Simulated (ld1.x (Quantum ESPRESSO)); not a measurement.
# A PAW potential for niobium, from input to tests

Do these settings give a usable potential? It is generated, then checked for transferability, scattering, ghosts and hardness.

Program: ld1.x (Quantum ESPRESSO) 7.5. Reference atom: PBE, scalar-relativistic, spherical and spin-unpolarised. All values are calculated.

### Step 1. Starting point

Typed settings, in words:

| Quantity | Value |
| --- | --- |
| element | niobium (Nb, Z = 41) |
| type | PAW |
| frozen core | [Ar] 3d10 |
| valence charge | 13 |
| reference configuration | 4s2 4p6 4d4 5s1 5p0 |
| partial waves | 4s (bound): rcut 1.50, rcutus 1.70 bohr; 5s (bound): rcut 1.50, rcutus 1.70 bohr; 4p (bound): rcut 1.75, rcutus 2.10 bohr; 5p (bound, empty): rcut 1.75, rcutus 2.10 bohr; 4d (bound): rcut 1.95, rcutus 2.10 bohr; 4d channel at 0.5 Ry: rcut 1.95, rcutus 2.10 bohr |
| local potential | all-electron potential smoothed inside 1.30 bohr (lloc = -2) |
| core correction | a·sin(br)/r model core, default radius (core density twice the valence density) |
| augmentation charge | BESSEL, radius 1.20 bohr |

The nodes and maxima of the atom's own shells, from an earlier all-electron run, set the scale for the radii.

All-electron outer shells of the reference configuration (PBE, scalar-relativistic, ld1.x):

```tsv
shell	level (eV)	outermost node (bohr)	outermost maximum (bohr)
3p	-346.84	0.17	0.39
3d	-196.29	–	0.33
4s	-58.39	0.53	1.04
4p	-34.52	0.54	1.12
5s	-3.98	1.41	3.08
4d	-3.04	0.55	1.49
5p	-1.11	1.63	4.26
```

### Step 2. The generation run

Input file Nb.in:

```
 &input
   title='Nb', zed=41., rel=1, dft='PBE', iswitch=3,
   config='[Kr] 4d4 5s1 5p0',
   nld=3, rlderiv=2.30, eminld=-6.0, emaxld=5.0, deld=0.02
 /
 &inputp
   pseudotype=3, lpaw=.true., tm=.true., lloc=-2, rcloc=1.30,
   nlcc=.true.,
   which_augfun='BESSEL', rmatch_augfun=1.20,
   file_pseudopw='Nb.UPF', file_wfcaegen='ae.wfc', file_wfcncgen='nc.wfc', file_beta='beta', file_chi='chi', file_wfcusgen='us.wfc'
 /
6
4S  1  0   2.00   0.00  1.50  1.70  0.0
5S  2  0   1.00   0.00  1.50  1.70  0.0
4P  2  1   6.00   0.00  1.75  2.10  0.0
5P  3  1   0.00   0.00  1.75  2.10  0.0
4D  3  2   4.00   0.00  1.95  2.10  0.0
4D  3  2   0.00   0.50  1.95  2.10  0.0
 &test
   configts(1)='4s2 4p6 4d4 5s1 5p0'
 /
```

Started as:

```sh
$ ld1.x < Nb.in > Nb.out
```

Output in Nb.out (without the banner and most projector matrices):

```text
     Program LD1 v.7.5
     --------------------------- All-electron run ----------------------------

     Nb
     scalar relativistic calculation

     atomic number is 41.00
     dft =PBE   lsd =0 sic =0 latt =0  beta=0.20 tr2=1.0E-14
     Exchange-correlation= PBE
                           (   1   4   3   4   0   0   0)
     mesh =1227 r(mesh) = 100.62774 a.u. xmin = -7.00 dx = 0.01250
     1 Ry =  13.60569312 eV, c = 137.03599908

     n l     nl                  e(Ry)          e(Ha)          e(eV)
     1 0     1S 1( 2.00)     -1382.4059      -691.2029    -18808.5898
     2 0     2S 1( 2.00)      -193.3636       -96.6818     -2630.8458
     2 1     2P 1( 6.00)      -172.6539       -86.3269     -2349.0758
     3 0     3S 1( 2.00)       -32.2625       -16.1312      -438.9531
     3 1     3P 1( 6.00)       -25.4924       -12.7462      -346.8419
     4 0     4S 1( 2.00)        -4.2918        -2.1459       -58.3934
     4 1     4P 1( 6.00)        -2.5372        -1.2686       -34.5207
     3 2     3D 1(10.00)       -14.4271        -7.2136      -196.2913
     4 2     4D 1( 4.00)        -0.2234        -0.1117        -3.0401
     5 0     5S 1( 1.00)        -0.2927        -0.1463        -3.9817
     5 1     5P 1( 0.00)        -0.0816        -0.0408        -1.1108

     final scf error:  2.6E-15 reached in  33 iterations

     Etot =   -7639.229153 Ry,   -3819.614576 Ha, -103937.007546 eV

     Ekin =    7865.606760 Ry,    3932.803380 Ha,  107017.031802 eV
     Encl =  -18404.451792 Ry,   -9202.225896 Ha, -250405.323176 eV
     Eh   =    3136.952470 Ry,    1568.476235 Ha,   42680.412646 eV
     Exc  =    -237.336591 Ry,    -118.668295 Ha,   -3229.128818 eV

     normalization and overlap integrals

     s(1S/1S) =  1.000000  <r> =   0.0361  <r2> =    0.0018  r(max) =   0.0235
     s(2S/2S) =  1.000000  <r> =   0.1580  <r2> =    0.0294  r(max) =   0.1335
     s(2P/2P) =  1.000000  <r> =   0.1377  <r2> =    0.0232  r(max) =   0.1066
     s(3S/3S) =  1.000000  <r> =   0.4432  <r2> =    0.2251  r(max) =   0.3961
     s(3P/3P) =  1.000000  <r> =   0.4458  <r2> =    0.2314  r(max) =   0.3912
     s(4S/4S) =  1.000000  <r> =   1.1592  <r2> =    1.5246  r(max) =   1.0371
     s(4P/4P) =  1.000000  <r> =   1.3033  <r2> =    1.9519  r(max) =   1.1179
     s(3D/3D) =  1.000000  <r> =   0.4330  <r2> =    0.2261  r(max) =   0.3325
     s(4D/4D) =  1.000000  <r> =   2.2153  <r2> =    6.2771  r(max) =   1.4902
     s(5S/5S) =  1.000000  <r> =   3.7295  <r2> =   16.0135  r(max) =   3.0769
     s(5P/5P) =  1.000000  <r> =   5.4740  <r2> =   35.3447  r(max) =   4.2585

     ------------------------ End of All-electron run ------------------------

     --------------------- Generating PAW atomic setup --------------------

      Generating local potential from pseudized AE potential:
      Matching radius rcloc =   1.3000
      Enforcing V''(0)=0 (lloc=-2)

      Local pseudo, rcloc= 1.299 Estimated cut-off energy=    18.39 Ry

      Computing core charge for nlcc:

       r > 0.76 : true rho core
       r < 0.76 : rho core = a sin(br)/r    a=  23.57  b=   3.57

      Integrated core pseudo-charge :   6.38
      Wfc-us  4S rcutus= 1.710  Estimated cut-off energy=    18.30 Ry
      Wfc-us  5S rcutus= 1.710  Estimated cut-off energy=    35.86 Ry
      Wfc-us  4P rcutus= 2.088  Estimated cut-off energy=    19.52 Ry
      Wfc-us  5P rcutus= 2.088  Estimated cut-off energy=    36.15 Ry
      Wfc-us  4D rcutus= 2.088  Estimated cut-off energy=    26.12 Ry
      Wfc-us  4D rcutus= 2.088  Estimated cut-off energy=    29.41 Ry

     Required augmentation: BESSEL   radius:    1.200000
     Suggested rho cutoff for augmentation:  68.38 Ry

     Estimated PAW energy = -333.522158 Ryd

     The PAW screened D coefficients
     8.41316     2.82803     0.00000     0.00000     0.00000     0.00000
     2.82803     0.92362     0.00000     0.00000     0.00000     0.00000
     0.00000     0.00000     0.25652     0.66653     0.00000     0.00000
     0.00000     0.00000     0.66653     0.21716     0.00000     0.00000
     0.00000     0.00000     0.00000     0.00000    -0.00461     0.01369
     0.00000     0.00000     0.00000     0.00000     0.01369     0.02910

     The PAW descreened D coefficients (US)
     0.34749    -0.17605     0.00000     0.00000     0.00000     0.00000
    -0.17605    -0.20601     0.00000     0.00000     0.00000     0.00000
     0.00000     0.00000     2.64846    -0.53890     0.00000     0.00000
     0.00000     0.00000    -0.53890    -0.65428     0.00000     0.00000
     0.00000     0.00000     0.00000     0.00000     1.13013     0.95718
     0.00000     0.00000     0.00000     0.00000     0.95718     0.80533

     ------------------- End of pseudopotential generation -------------------

     [... the all-electron block is printed once more ...]


     Computing logarithmic derivative in   2.29377
     Computing logarithmic derivative in   2.29377
     Computing the partial wave expansion
     R is outside the sphere for l=    0 j= 0.00
     R is outside the sphere for l=    0 j= 0.00
     R is outside the sphere for l=    1 j= 0.00
     R is outside the sphere for l=    1 j= 0.00
     R is outside the sphere for l=    2 j= 0.00
     R is outside the sphere for l=    2 j= 0.00

     ---------------------- Testing the pseudopotential ----------------------

     Nb
     scalar relativistic calculation

     atomic number is 41.00   valence charge is 13.00
     dft = SLA  PW   PBX  PBC   lsd =0 sic =0 latt =0  beta=0.20 tr2=1.0E-14
     mesh =1227 r(mesh) = 100.62774 xmin = -7.00 dx = 0.01250

     n l     nl             e AE (Ry)        e PS (Ry)    De AE-PS (Ry)
     1 0     4S   1( 2.00)       -4.29183       -4.29183       -0.00001
     2 1     4P   1( 6.00)       -2.53723       -2.53721       -0.00002
     3 2     4D   1( 4.00)       -0.22345       -0.22344       -0.00001
     2 0     5S   1( 1.00)       -0.29265       -0.29265       -0.00000
     3 1     5P   1( 0.00)       -0.08164       -0.08164        0.00000

     eps = 1.4E-16  iter =  8

     Etot =   -7639.229153 Ry,   -3819.614576 Ha, -103937.007546 eV
     Etotps =  -333.522156 Ry,    -166.761078 Ha,   -4537.800110 eV

     Ekin =     162.609263 Ry,      81.304631 Ha,    2212.411726 eV
     Encl =    -351.579926 Ry,    -175.789963 Ha,   -4783.488579 eV
     Ehrt =      92.785183 Ry,      46.392592 Ha,    1262.406727 eV
     Ecxc =    -237.336676 Ry,    -118.668338 Ha,   -3229.129983 eV
     (Ecc =     -14.445431 Ry,      -7.222716 Ha,    -196.540104 eV)

     ---------------------- End of pseudopotential test ----------------------
```

Run time: 5.5 s. Hardware: 1 thread of AMD EPYC 7R43, shared host. (Generation and the later configuration tests together.)

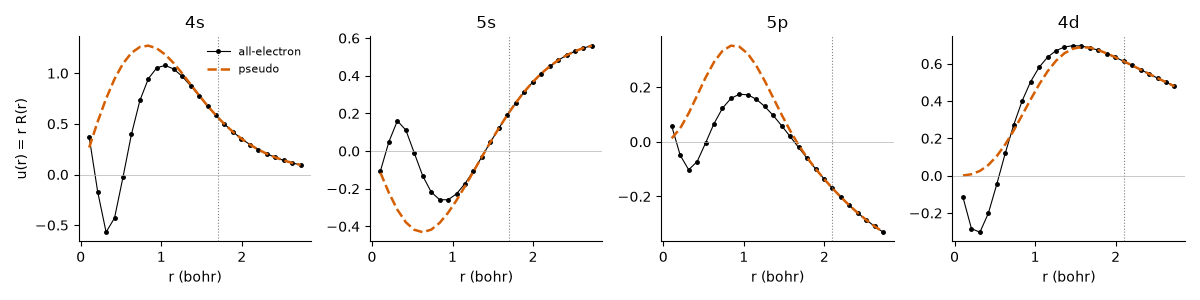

All-electron and pseudo partial waves (4s, 5s, 5p, 4d), with the matching radii dotted. The curves join 26 sampled radii, too few to resolve the innermost nodes.

[end of part 1 of 2]
